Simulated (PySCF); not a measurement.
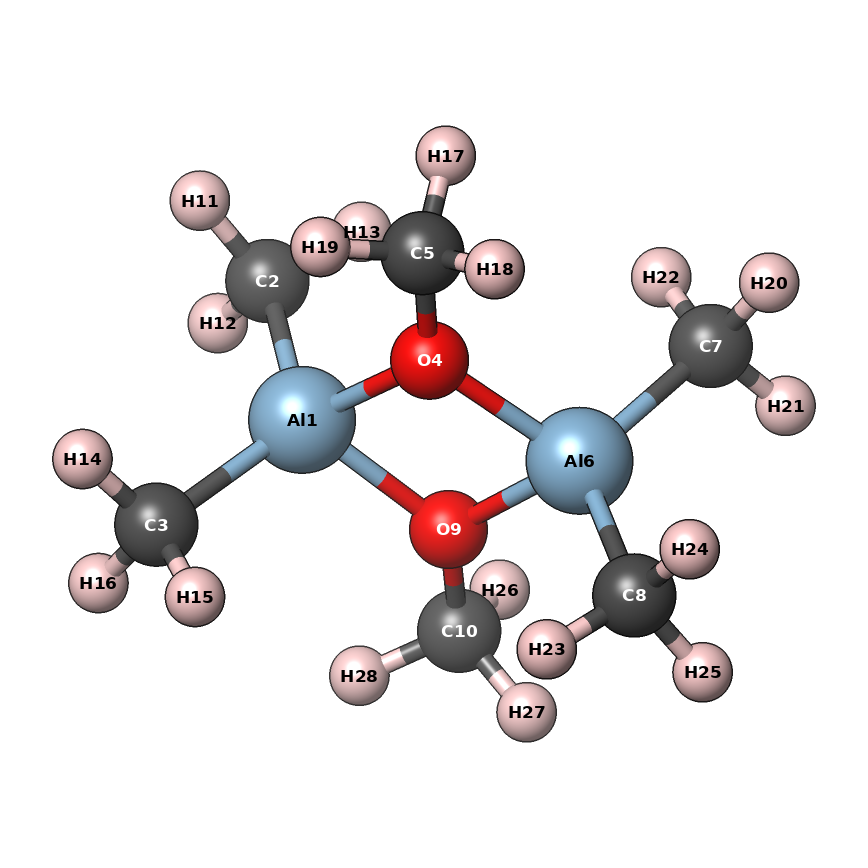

The geometry was computed by an optimisation with PBE0-D3(BJ)/def2-SVP. No frequency run is at hand to confirm it as a minimum. Properties computed with delta-SCF UKS SCAN, pcX-2 on the ionised atom (unc-x2c-TZVPall on a metal), pcseg-1 elsewhere, spin-free X2C (PySCF 2.14.0).

Give the core-electron binding energies (to vacuum; p and d levels without spin–orbit splitting) of Al1 1s, Al1 2p, C2 1s, O4 1s, C5 1s.

| atom | level | binding energy (eV) |
| --- | --- | --- |
| Al1 | 1s | 1565.9 |
| Al1 | 2p | 79.6 |
| C2 | 1s | 289.1 |
| O4 | 1s | 538.3 |
| C5 | 1s | 292.7 |

Run time: the PySCF run behind this (28 atoms in its input) took 69 s of wall time on 2 threads of Intel Xeon 6975P-C, with a peak memory of 1.5 GiB. The host was shared with other jobs, which can slow a run.
